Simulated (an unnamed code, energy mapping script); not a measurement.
**LiMnO2 in the alpha-NaFeO2 structure: exchange couplings from total energies**

Aim: the exchange couplings of LiMnO2 in the alpha-NaFeO2 structure from the energies of a few collinear orders, and the ordering temperature that they give.

Calculated with the unnamed code; PBEsol with U = 5 eV on Mn d, ortho-atomic projectors; plane waves, U on orthogonalised atomic orbitals unless named otherwise, collinear spin, no spin–orbit coupling.

### Step 1. Starting point

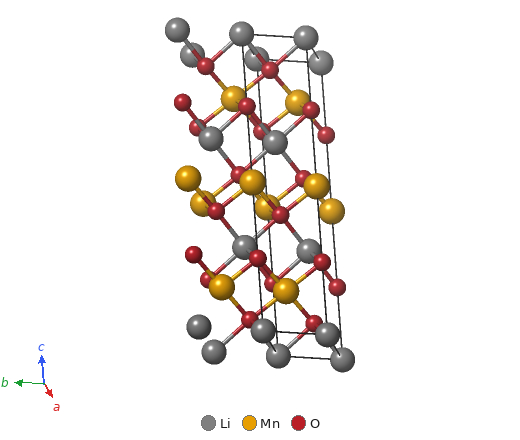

The cell as given, from a free direction (lithium grey, manganese orange, oxygen red). 1×2×1 cells are drawn. This picture shows the conventional cell, with its axes. Bonds to atoms that aren't drawn are left out. Some periodic images of atoms are drawn too.

Structure file:

```cif
data_structure
_symmetry_space_group_name_H-M 'R-3m:H'
_symmetry_Int_Tables_number 166
_cell_length_a 2.9642
_cell_length_b 2.9642
_cell_length_c 14.2593
_cell_angle_alpha 90.000
_cell_angle_beta 90.000
_cell_angle_gamma 120.000
_cell_volume 108.51
loop_
_atom_site_label
_atom_site_type_symbol
_atom_site_symmetry_multiplicity
_atom_site_Wyckoff_symbol
_atom_site_fract_x
_atom_site_fract_y
_atom_site_fract_z
_atom_site_occupancy
Li1 Li 3 a 0.00000 0.00000 0.00000 1
Mn1 Mn 3 b 0.66667 0.33333 0.83333 1
O1 O 6 c 0.33333 0.66667 0.91056 1
```

This cell was built for the study (alpha-NaFeO2 prototype, lattice guessed from radii), not taken from an experiment; the compound need not form in this structure.

The cell was relaxed beforehand in the unnamed code under PBEsol with U = 4 eV on Mn d, ortho-atomic projectors, D3(BJ) dispersion, from parallel moments.

The U corrects the self-interaction that lets semilocal functionals spread d and f electrons too far. Its value here is typed, not computed.

### Step 2. One set of occupation matrices for all orders

A corrected shell can settle in several orbital fillings. One parallel run, with an occupation width a fifth wider than the orders use, therefore is to supply the occupation matrices. All orders start from them.

Contents of input.yaml:

```yaml
crystal:
  lattice:
    - [1.482109535, 0.855680257, 4.75310889]
    - [-1.482109535, 0.855680257, 4.75310889]
    - [0.0, -1.71140876, 4.753100205]
  atoms:
    - { symbol: Li, position: [0.0, 0.0, 0.0] }
    - { symbol: Mn, position: [0.5, 0.5, 0.5], spin: 4.5 }
    - { symbol: O, position: [0.243890685, 0.243890685, 0.243890685] }
    - { symbol: O, position: [0.756109315, 0.756109315, 0.756109315] }
magnetization:
  spin_polarized: true
kpoints:
  mp_grid: { grid: [12, 12, 12] }
hamiltonian:
  xc: pbesol
  hubbard:
    sites: [{ species: Mn, l: d, u_eff: 5.0 }]
    projectors: ortho-atomic
scf:
  occupations: { method: fermi_dirac, width: 0.06 }
output:
  eigenvalues: true
```

On the command line:

```sh
$ dft run input.yaml --threads 4 --pin off --max-ram 8192MiB --backend cpu --events-out ev --progress --plain --runs-dir out
```

Numbers of over 12 decimals in the logs are rounded to 6 here.

What it wrote:

```text
basis.fft_grid_basis auto: the FFT boxes are laid along the combinations [[1, 0, -1], [0, 1, -1], [0, 0, 1]] of the cell's own vectors, 2.964, 2.964 and 5.052 Å long. The dense box has 20×20×36 points. Along the cell's own vectors, as sized, it would have 36×36×36, 3.24 times as many. Of the 12 symmetry operations that the crystal satisfies within crystal.symmetry.tolerance (time reversal apart; of a slab, those that [...]
Engine: dft, aarch64-unknown-linux-gnu
Pseudopotentials: kind: paw
Pseudopotential: Li, paw, valence charge 3, recommended cutoff 420 eV (normal), Li.paw
Pseudopotential: Mn, paw, valence charge 15, recommended cutoff 420 eV (normal), Mn.paw
Pseudopotential: O, paw, valence charge 6, recommended cutoff 420 eV (normal), O.paw
Functional definition: PBEsol
  exchange = pbesol_x
  correlation = pbesol_c
Crystal: 4 atoms, lattice volume = 36.168 Å³
Basis set: ecut = 420 eV, 681 PW (Γ), FFT grids on a1−a3, a2−a3, a3
Bands: 22, of which v1, the nominal top of the filled ones, is band 15 counted from 1 (14 counted from 0)
Symmetry: 12 space group operations
Space group: R-3m (ITA 166), of the structure as read, at distance tolerance 3.3e-5 Å
Magnetic group: BNS 166.97 (UNI 1327), of the structure as read, at distance tolerance 3.3e-5 Å
k-points: 189 of 1728
Non-local potential: Li, projectors of the file, l = 0: 3, l = 1: 2, l = 2: 1
Non-local potential: Mn, projectors of the file, l = 0: 3, l = 1: 2, l = 2: 3, l = 3: 1
Non-local potential: O, projectors of the file, l = 0: 2, l = 1: 2, l = 2: 1
PAW form: soft (Blöchl's): semilocal exchange-correlation on the pseudo side does not see the compensation charge
PAW frozen core: Mn, regenerated for the run's functional, and the local potential with it (the file was generated under x = pbe(κ = 0.804, μ = 0.219515), c = pbe(β = 0.066725))
PAW frozen core: O, regenerated for the run's functional, and the local potential with it (the file was generated under x = pbe(κ = 0.804, μ = 0.219515), c = pbe(β = 0.066725))
PAW one-centre angular grid: Li, 110 points (default); XC on 64 Gauss nodes
PAW one-centre angular grid: Mn, 590 points (default); XC on 64 Gauss nodes
PAW one-centre angular grid: O, 110 points (default); XC on 64 Gauss nodes
Initial density: superposition of atomic densities (chi_scale 0.1, normalization cell, long waves kept (reshape's long-wave potential 0.12 eV rms))
Starting moments: Σ|m| = 4.5 μB on 1 of 4 sites
Initial wavefunctions: pseudopotential atomic-orbital guess
Functional: x = pbesol(κ = 0.804, μ = 0.123457), c = pbesol(β = 0.046)
[...]
SCF iter  12: F=—  HF=-5193.228071 eV  |F-HF|=—  |Δ(HF+E_count)|=   2.17e-8  Δρ=1.89e-5 (↑1.89e-5 ↓7.12e-6)  dr2=1.99e-7  dr2_m=1.37e-8  M=4.000 μB ∫|m|=4.473 μB  β_m=0.98  ethr=2.62e-9  ⟨swp⟩=2.1  Hψ=10218  notcnv=0  defer=586
SCF iter  13: F=-5193.228071 eV  HF=-5193.228071 eV  |F-HF|=1.27e-9  |Δ(HF+E_count)|=   2.60e-8  Δρ=2.09e-6 (↑2.09e-6 ↓8.47e-7)  dr2=2.23e-9  dr2_m=2.81e-10  M=4.000 μB ∫|m|=4.473 μB  ethr=3.33e-10  ⟨swp⟩=5.3  Hψ=28979  notcnv=0
SCF 1 converged in 13 iterations: F = -5193.228071 eV  dr2 = 2.23e-9
[...]
Symmetry: 4 space group operations
k-points: 476 of 1728
[...]
Starting moments: Σ|m| = 4.5 μB on 1 of 4 sites; this step starts from the density that it was given
[...]
spin=Collinear: Kerker preconditioning applied to the charge; magnetization (m = ρ↑ − ρ↓) channel mixes plain (no charge-response kernel on spin).
[...]
an SCF along what the orbitals of the run's state read of its open shells (or to have them read: on a GPU, or by another smearing), with 8 of the crystal's symmetry operations given up (476 k-points in place of 189), reached no lower state that the run goes on to. This is no proof of a minimum
SCF converged after 13 iterations
Magnetization: 4.0000 μB (17.0000 up, 13.0000 down)
Absolute magnetization: 4.4738 μB (∫|ρ↑−ρ↓|, with the PAW one-centre terms)
Spin contamination: 0.2319 ħ² per cell (⟨S²⟩ above its minimum at these occupations)
Per-site moments (μB) at R_I (Å): [(0.00510968, 0.880423), (3.671818, 0.839457), (-0.110289, 0.839457), (-0.110289, 0.839457)]
Free energy (F): -5193.228071 eV
Harris-Foulkes:  -5193.228071 eV  (|F-HF|=1.27e-9)
Internal energy: -5193.205222 eV  (E = F + TS)
E sigma→0 (E₀):  -5193.216647 eV
Entropy (-TS):   -0.022849 eV (-5.712 meV/atom)
Fermi energy:    9.852585 eV
--- Per-component energies (eV) ---
  E_band       = -379.494042
  E_kinetic    = 670.472357
  E_local      = -3145.203062  (includes V_loc(G=0)·N_el)
  E_nonlocal   = 313.043716
  E_hartree    = 1258.862739
  E_xc         = -268.437421
  E_vxc        = -344.875604  (∫ρ·V_xc dr)
  E_hubbard    = 1.868477  (on-site DFT+U / exact-exchange correction)
  E_vhub       = -9.217366  (the Hubbard potential's part of the band-sum identity)
  E_paw        = -1596.149173  (= ΣΔE_a)
  E_vpaw       = -381.446935  (= ΣTr[D̂ρ^β])
  E_aug_tail   = 0.004792  (compensation charges beyond the density's cutoff)
  E_ewald      = -2427.907872
  E_core_change = 0.240226  (= ΣΔE_core)
  E_smearing   = -0.022849  (= −TS)
  E_closure    = -0.000000  (closes the sum)
  Σ components = -5193.228071   (vs F -5193.228071, Δ=0.00e0)
--- Band table (eV; the first three rows and the last of 378) ---
  k-point 0 ↑: bands = [... 11 lower, 4.9100, 6.9002, 7.8552, 7.8552, 7.9596, 10.3557, 10.3557, 14.0507, ... 3 higher]
  k-point 1 ↑: bands = [... 11 lower, 4.8296, 6.7791, 7.7314, 7.8841, 8.0025, 10.0828, 10.2990, 14.3814, ... 3 higher]
  k-point 2 ↑: bands = [... 11 lower, 4.6286, 6.4870, 7.4894, 7.9013, 7.9570, 9.6241, 10.1725, 15.2146, ... 3 higher]
  k-point 188 ↓: bands = [... 11 lower, 7.5700, 7.5700, 13.4026, 13.4026, 13.6024, 14.5988, 14.5988, 15.9660, ... 3 higher]
Occupation matrices written to <dir>
```

It took 44 s on 4 threads of Arm Neoverse V1, shared host; peak memory 2.1 GiB; 2.8 min of CPU time.

Numbers from this step:

* final state: ferromagnetic
* electrons in the corrected shells: 5.182 e
* largest moment: 3.672 μB

### Step 3. Run 1 (parallel; cell A, 8 atoms)

The parallel order is the zero of energy for this cell and mesh.

Contents of input.yaml:

```yaml
crystal:
  lattice:
    - [1.482109535, -2.567089017, -8.685e-06]
    - [1.482109535, 0.855680257, 4.75310889]
    - [-4.446328605, -2.567089017, -8.685e-06]
  atoms:
    - { symbol: Li, position: [0.5, 0.0, 0.5] }
    - { symbol: Li, position: [0.0, 0.0, 0.0] }
    - { symbol: Mn, position: [0.5, 0.5, 0.0], spin: 4.5 }
    - { symbol: Mn, position: [0.0, 0.5, 0.5], spin: 4.5 }
    - { symbol: O, position: [0.5, 0.731672055, 0.743890685] }
    - { symbol: O, position: [0.0, 0.731672055, 0.243890685] }
    - { symbol: O, position: [0.5, 0.268327945, 0.256109315] }
    - { symbol: O, position: [0.0, 0.268327945, 0.756109315] }
magnetization:
  spin_polarized: true
kpoints:
  mp_grid: { grid: [11, 7, 7] }
hamiltonian:
  xc: pbesol
  hubbard:
    sites:
      - { species: Mn, l: d, u_eff: 5.0 }
      - { site: 2, l: d, u_eff: 5.0, starting_ns: [{ spin: up, occupation_matrix: mn2_major }, { spin: down, occupation_matrix: mn2_minor }] }
      - { site: 3, l: d, u_eff: 5.0, starting_ns: [{ spin: up, occupation_matrix: mn2_major }, { spin: down, occupation_matrix: mn2_minor }] }
    projectors: ortho-atomic
    occupation_matrices:
      mn2_major:
        matrix:
          - [0.997, 0.0, 0.0, 0.0, 0.0]
          - [0.0, 0.888, 0.0, 0.0, 0.079]
          - [0.0, 0.0, 0.888, 0.079, 0.0]
          - [0.0, 0.0, 0.079, 0.938, 0.0]
          - [0.0, 0.079, 0.0, 0.0, 0.938]
      mn2_minor:
        matrix:
          - [0.054, 0.0, 0.0, 0.0, 0.0]
          - [0.0, 0.132, 0.0, 0.0, -0.061]
          - [0.0, 0.0, 0.132, -0.061, 0.0]
          - [0.0, 0.0, -0.061, 0.107, 0.0]
          - [0.0, -0.061, 0.0, 0.0, 0.107]
scf:
  occupations: { method: fermi_dirac, width: 0.05 }
output:
  eigenvalues: true
```

What it wrote:

```text
[...]
Crystal: 8 atoms, lattice volume = 72.337 Å³
Basis set: ecut = 420 eV, 1387 PW (Γ)
Bands: 43, of which v1, the nominal top of the filled ones, is band 30 counted from 1 (29 counted from 0)
Symmetry: 8 space group operations
[...]
k-points: 150 of 539
[...]
Starting moments: Σ|m| = 9 μB on 2 of 8 sites
[...]
SCF iter   1: F=—  HF=-10390.439894 eV  |F-HF|=—  |Δ(HF+E_count)|=         —  Δρ=1.10e-1 (↑1.04e-1 ↓1.10e-1)  dr2=2.99e1  dr2_m=1.58e-1  M=8.000 μB ∫|m|=8.170 μB  β_m=0.30  ethr=3.10e-3  ⟨swp⟩=5.8  Hψ=45592  notcnv=0  defer=58
[...]
SCF iter   9: F=—  HF=-10386.447873 eV  |F-HF|=—  |Δ(HF+E_count)|=   5.91e-4  Δρ=6.11e-4 (↑6.11e-4 ↓3.04e-4)  dr2=6.67e-4  dr2_m=1.67e-5  M=8.000 μB ∫|m|=8.947 μB  β_m=0.30  ethr=1.10e-6  ⟨swp⟩=2.0  Hψ=21312  notcnv=0  defer=1362
[...]
spin-set hold released at iteration 9 (settled: charge residual and site-moment steps within their bounds): the magnetisation degrees of freedom join the quasi-Newton model from the next iteration; the mixer history was flushed
SCF iter  10: F=—  HF=-10386.448310 eV  |F-HF|=—  |Δ(HF+E_count)|=   4.37e-4  Δρ=1.82e-4 (↑1.82e-4 ↓1.44e-4)  dr2=7.55e-5  dr2_m=5.20e-6  M=8.000 μB ∫|m|=8.946 μB  β_m=0.62  ethr=1.10e-6  ⟨swp⟩=1.5  Hψ=16624  notcnv=0  defer=1362
[...]
SCF iter  15: F=-10386.448974 eV  HF=-10386.448974 eV  |F-HF|=1.58e-8  |Δ(HF+E_count)|=   4.59e-8  Δρ=3.65e-6 (↑3.65e-6 ↓2.66e-6)  dr2=2.67e-8  dr2_m=8.03e-10  M=8.000 μB ∫|m|=8.949 μB  ethr=1.67e-10  ⟨swp⟩=8.1  Hψ=49532  notcnv=0
SCF 1 converged in 15 iterations: F = -10386.448974 eV  dr2 = 2.67e-8
[...]
SCF converged after 15 iterations
Magnetization: 8.0000 μB (34.0000 up, 26.0000 down)
Absolute magnetization: 8.9508 μB (∫|ρ↑−ρ↓|, with the PAW one-centre terms)
[...]
Per-site moments (μB) at R_I (Å): [(0.00518834, 0.880423), (0.00518834, 0.880423), (3.672225, 0.839457), (3.672225, 0.839457), (-0.110714, 0.839457), (-0.110714, 0.839457), (-0.110714, 0.839457), (-0.110714, 0.839457)]
Free energy (F): -10386.448974 eV
[...]
Internal energy: -10386.418209 eV  (E = F + TS)
E sigma→0 (E₀):  -10386.433592 eV
Entropy (-TS):   -0.030765 eV (-3.846 meV/atom)
Fermi energy:    9.854631 eV
[...]
--- Specified on-site occupations, and those of the state reported ---
  electrons in the specified blocks: 10.3620 specified, 10.3637 found
  site 3 (l=d) ↑: largest change of an orbital's occupation 0.0007; electrons 4.6490 specified, 4.6511 found; spectral distance 0.0010
[...]
site 2 (l=d) ↓: largest change of an orbital's occupation 0.0005; electrons 0.5320 specified, 0.5308 found; spectral distance 0.0007
[...]
--- Band table (eV; the first three rows and the last of 300) ---
  k-point 0 ↑: bands = [... 26 lower, 6.5917, 6.7359, 6.9000, 7.8549, 7.8552, 7.9590, 10.2308, 10.3556, ... 9 higher]
  k-point 1 ↑: bands = [... 26 lower, 6.6938, 6.8075, 6.8404, 7.7288, 7.8826, 8.0036, 10.1628, 10.1707, ... 9 higher]
  k-point 2 ↑: bands = [... 26 lower, 6.6684, 6.9890, 7.1325, 7.4677, 7.9098, 8.0291, 9.7928, 10.0072, ... 9 higher]
  k-point 149 ↓: bands = [... 26 lower, 13.1259, 13.2361, 13.8158, 13.9140, 14.1944, 14.2614, 14.5740, 14.6520, ... 9 higher]
Occupation matrices written to <dir>
```

Wall time 21 s (4 threads); peak memory 0.97 GiB; 78 s of CPU time.

Spin moment in the sphere by atom:

| atom | spin moment in the sphere (μB) |
| --- | --- |
| Li1 | 0.01 |
| Li2 | 0.01 |
| Mn3 | 3.67 |
| Mn4 | 3.67 |
| O5 | -0.11 |
| O6 | -0.11 |
| O7 | -0.11 |
| O8 | -0.11 |

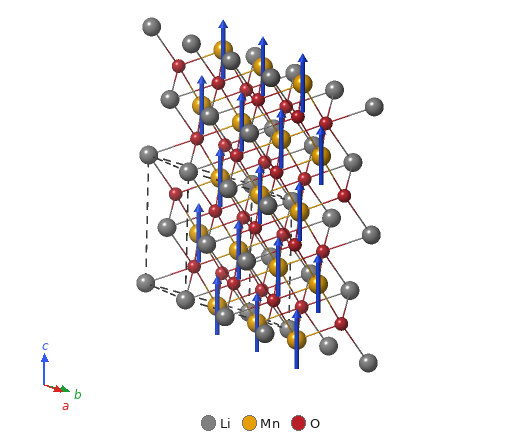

Spin moment in the sphere as arrows, the longest 3.67 μB. Up and down stand for the sign. Arrows give size and sign along the axis of quantisation, drawn up and down the page. 3×1×2 cells are drawn. Some periodic images of atoms are drawn too.

The run ends ferromagnetic.

### Step 4. Order 2: compensated +−, cell A of 8 atoms

This order reverses 4 of the 6 neighbours at 2.96 Å, 4 of the 6 neighbours at 5.05 Å and 4 of the 6 neighbours at 5.13 Å, counted for an average magnetic atom.

input.yaml: that of step 3 with these lines changed.

```diff
@@ -9,3 +9,3 @@
     - { symbol: Mn, position: [0.5, 0.5, 0.0], spin: 4.5 }
-    - { symbol: Mn, position: [0.0, 0.5, 0.5], spin: 4.5 }
+    - { symbol: Mn, position: [0.0, 0.5, 0.5], spin: -4.5 }
     - { symbol: O, position: [0.5, 0.731672055, 0.743890685] }
@@ -24,3 +24,3 @@
       - { site: 2, l: d, u_eff: 5.0, starting_ns: [{ spin: up, occupation_matrix: mn2_major }, { spin: down, occupation_matrix: mn2_minor }] }
-      - { site: 3, l: d, u_eff: 5.0, starting_ns: [{ spin: up, occupation_matrix: mn2_major }, { spin: down, occupation_matrix: mn2_minor }] }
+      - { site: 3, l: d, u_eff: 5.0, starting_ns: [{ spin: up, occupation_matrix: mn2_minor }, { spin: down, occupation_matrix: mn2_major }] }
     projectors: ortho-atomic
```

What it wrote:

```text
[...]
Crystal: 8 atoms, lattice volume = 72.337 Å³
Basis set: ecut = 420 eV, 1387 PW (Γ)
Bands: 43, of which v1, the nominal top of the filled ones, is band 30 counted from 1 (29 counted from 0)
Symmetry: 4 space group operations
[...]
k-points: 150 of 539
[...]
Starting moments: Σ|m| = 9 μB on 2 of 8 sites
Starting magnetic order: antiferromagnet; a translation exchanges its spin sublattices: spin-degenerate at every k-point
[...]
SCF iter   1: F=—  HF=-10390.471327 eV  |F-HF|=—  |Δ(HF+E_count)|=         —  Δρ=1.11e-1 (↑1.11e-1 ↓1.11e-1)  dr2=3.23e1  dr2_m=2.30e-1  M=0.000 μB ∫|m|=8.137 μB  β_m=0.30  ethr=3.10e-3  ⟨swp⟩=5.6  Hψ=22969  notcnv=0  defer=74
[...]
SCF iter  16: F=-10386.430940 eV  HF=-10386.430940 eV  |F-HF|=9.95e-10  |Δ(HF+E_count)|=   7.05e-7  Δρ=4.11e-6 (↑4.11e-6 ↓4.11e-6)  dr2=9.81e-9  dr2_m=5.93e-9  M=0.000 μB ∫|m|=8.629 μB  ethr=1.67e-10  ⟨swp⟩=9.1  Hψ=27533  notcnv=0
SCF 1 converged in 16 iterations: F = -10386.430940 eV  dr2 = 9.81e-9
[...]
SCF converged after 16 iterations
Magnetization: 0.0000 μB (30.0000 up, 30.0000 down)
Absolute magnetization: 8.6432 μB (∫|ρ↑−ρ↓|, with the PAW one-centre terms)
[...]
Per-site moments (μB) at R_I (Å): [(0.00109934, 0.880423), (-0.00109934, 0.880423), (3.570682, 0.839457), (-3.570682, 0.839457), (-0.079276, 0.839457), (0.079276, 0.839457), (-0.079276, 0.839457), (0.079276, 0.839457)]
Free energy (F): -10386.430940 eV
[...]
Internal energy: -10386.412448 eV  (E = F + TS)
E sigma→0 (E₀):  -10386.421694 eV
Entropy (-TS):   -0.018492 eV (-2.312 meV/atom)
Fermi energy:    9.847202 eV
[...]
--- Specified on-site occupations, and those of the state reported ---
  electrons in the specified blocks: 10.3620 specified, 10.3398 found
[...]
--- Band table (eV; the first three rows and the last of 300) ---
  k-point 0 ↑: bands = [... 26 lower, 7.7791, 7.8525, 7.9649, 9.8750, 10.5178, 12.9619, 13.6429, 13.6564, ... 9 higher]
  k-point 1 ↑: bands = [... 26 lower, 7.6111, 7.8415, 7.9630, 9.8725, 10.4061, 12.9597, 13.6326, 13.6850, ... 9 higher]
  k-point 2 ↑: bands = [... 26 lower, 7.2627, 7.7945, 7.9517, 9.8696, 10.1733, 12.9386, 13.6091, 13.6992, ... 9 higher]
  k-point 149 ↓: bands = [... 26 lower, 7.0610, 7.1224, 7.3195, 9.4085, 10.0864, 13.1715, 13.3043, 13.6758, ... 9 higher]
Occupation matrices written to <dir>
```

The job ended after 12 s (4 threads; peak memory 0.92 GiB; 46 s of CPU time).

Spin moment in the sphere by atom:

| atom | spin moment in the sphere (μB) |
| --- | --- |
| Li1 | 0.00 |
| Li2 | 0.00 |
| Mn3 | 3.57 |
| Mn4 | -3.57 |
| O5 | -0.08 |
| O6 | 0.08 |
| O7 | -0.08 |
| O8 | 0.08 |

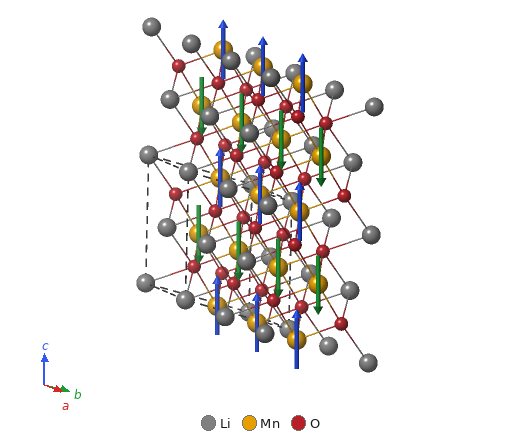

Spin moment in the sphere as arrows, the longest 3.57 μB. Up and down stand for the sign. Arrows give size and sign along the axis of quantisation, drawn up and down the page. The two directions have two colours. 3×1×2 cells are drawn. Some periodic images of atoms are drawn too.

The run ends antiferromagnetic, 5.95 meV a magnetic atom above the parallel order of its cell, a difference that unlike orbital or electronic states can set, not exchange alone (energies taken at zero occupation width, not the printed F).

[end of part 1 of 2]

[Logs and program files are shortened in this print: banners, set-up blocks, solver, clock and traceback lines can be left out without a mark of their own.]

[Logs are printed without paths, hosts, clocks, repeated set-up lines and the standing remarks that a program may print on its own settings, such as how far it seeks lower states.]

[Hosts, paths, dates, database ids (printed as entryN), source tags and the programs' standing remarks are cut or masked in the printed files.]

[Where a cell is said to come from a database of computed structures, the database is the Materials Project.]
